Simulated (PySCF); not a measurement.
```xyz
17

O     3.0110    1.4453    0.8211
C     3.3073    0.2925    0.9927
C     3.0516   -0.7978    0.0118
S     1.4520   -1.4452    0.6274
Si    0.0980    0.1511    0.0316
Si   -2.0437   -0.7045    0.2687
Si   -3.6756    0.8598   -0.2220
H     3.7061   -0.0673    1.9585
H     2.9291   -0.4407   -1.0090
H     3.7640   -1.6158    0.0732
H     0.5404    0.4429   -1.3332
H     0.4389    1.2960    0.8680
H    -2.2145   -1.2281    1.6323
H    -2.1985   -1.8970   -0.5793
H    -5.0345    0.3377   -0.0828
H    -3.5557    1.3533   -1.5957
H    -3.5828    2.0300    0.6528
```

Geometry: GFN2-xTB.

Method: wB97X-D/def2-SVPD, SCF density, gas phase (PySCF).

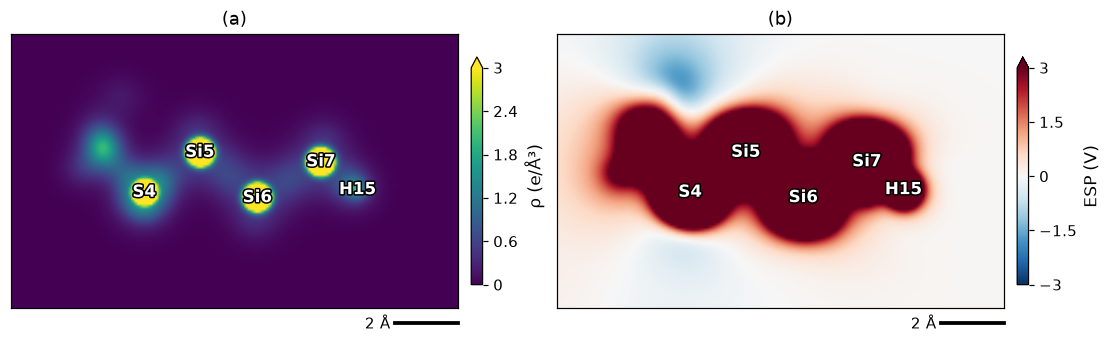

C2H10OSSi3. (a) electron density; (b) molecular electrostatic potential on the plane of atoms S4, Si5 and Si6.

**What does the map show?**

- The section cuts through S, Si and H sites.
- Si–S (2.18 Å): the density is about 0.77 e/Å³ at the midpoint.
- Si–Si (2.31 Å): ρ at the midpoint is about 0.66 e/Å³.
- Si–H (1.46 Å): ρ is about 0.78 e/Å³ halfway.
- Outside the dense part of the molecule the potential is most negative (−1.7 V) near O1, which lies off the plane.

The TDDFT wB97X-D/def2-SVPD run behind this (17 atoms in its input) took 2.2 min of wall time on one thread of Arm Neoverse N1, with a peak memory of 1.1 GiB. The host was shared with other jobs.
